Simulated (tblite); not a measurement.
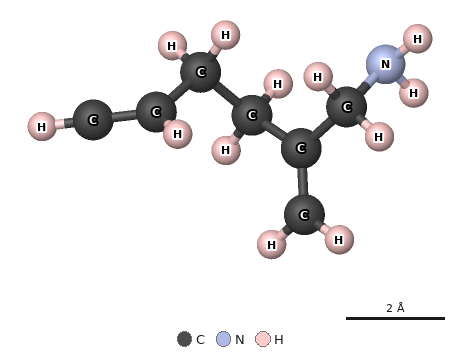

This is the input geometry for a relaxation of C$_{7}$H$_{12}$N (multiplicity 2). Style: ball-and-stick. Shown face on.

Theory: tblite, GFN2-xTB geometry optimisation, gas phase.

```xyz
20

C     3.4977   -0.2127    0.4316
C     2.2399    0.1670    0.5119
C     1.1185   -0.7319    0.9467
C     0.1212   -1.0199   -0.2027
C    -0.6476    0.1757   -0.7033
C    -0.5089    0.5902   -1.9856
C    -1.5712    0.8896    0.2397
N    -2.5903   -0.0124    0.7484
H     4.5129   -0.5193    0.3612
H     1.9921    1.1903    0.2802
H     0.5896   -0.2671    1.7900
H     1.5042   -1.6850    1.3152
H     0.6634   -1.5067   -1.0069
H    -0.5924   -1.7806    0.1518
H    -1.0502    1.4561   -2.3680
H     0.1600    0.0829   -2.6609
H    -0.9991    1.2969    1.0871
H    -2.0617    1.7333   -0.2432
H    -3.1507   -0.3435   -0.0398
H    -3.2325    0.5078    1.3434
```

Question: What does the optimiser find from here?

Answer: Over 104 geometry steps the energy falls by 0.319 eV. The atom that moves furthest after the best rigid fit is H9 (0.56 Å). By element the largest moves are H 0.56 Å, C 0.22 Å, N 0.11 Å. Some distances before and after: C5–C6 1.355 → 1.324 Å, C1–C2 1.316 → 1.289 Å, C2–C3 1.502 → 1.523 Å, C3–C4 1.549 → 1.533 Å. Among the angles between lasting bonds that change: C2–C1–H9 179.7° → 138.6°, N8–C7–H18 108.7° → 113.3°, C3–C2–H10 117.3° → 112.8°.

Step by step:

| step | E − E(0), eV |
| --- | --- |
| 0 | 0.0000 |
| 1 | -0.0507 |
| 2 | -0.1062 |
| 3 | -0.1148 |
| 4 | -0.1288 |
| 5 | -0.1425 |
| 6 | -0.1470 |
| 7 | -0.1513 |
| 8 | -0.1539 |
| 9 | -0.1564 |
| 10 | -0.1587 |
| 15 | -0.2188 |
| 20 | -0.2643 |
| 25 | -0.2967 |
| 30 | -0.3090 |
| 35 | -0.3111 |
| 40 | -0.3121 |
| 45 | -0.3126 |
| 50 | -0.3131 |
| 55 | -0.3142 |
| 59 | -0.3149 |
| 64 | -0.3157 |
| 69 | -0.3162 |
| 74 | -0.3164 |
| 79 | -0.3167 |
| 84 | -0.3171 |
| 89 | -0.3175 |
| 94 | -0.3180 |
| 99 | -0.3184 |
| 104 | -0.3185 |

The structure at the end:

```xyz
20

C     3.5204   -0.0669    0.3251
C     2.2563    0.1845    0.2926
C     1.1513   -0.6768    0.8908
C     0.0756   -1.0075   -0.1505
C    -0.6162    0.2144   -0.6815
C    -0.3940    0.6863   -1.8982
C    -1.5992    0.8695    0.2539
N    -2.5615   -0.1159    0.7365
H     4.1762   -0.8177    0.7013
H     1.8764    1.0771   -0.1934
H     0.7040   -0.1293    1.7233
H     1.5801   -1.6015    1.2796
H     0.5341   -1.5585   -0.9736
H    -0.6728   -1.6417    0.3302
H    -0.8983    1.5622   -2.2724
H     0.3110    0.2214   -2.5669
H    -1.0692    1.2587    1.1304
H    -2.0700    1.7252   -0.2577
H    -3.0890   -0.4926   -0.0448
H    -3.2205    0.3200    1.3721
```

The end point in the same view:

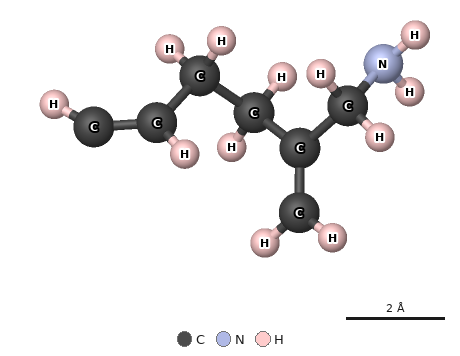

The GFN2-xTB geometry optimisation behind this (20 atoms in its input) took 0.69 s on one thread of Arm Neoverse V1, with a peak memory of 0.18 GiB. The host was shared, so the time is rough.
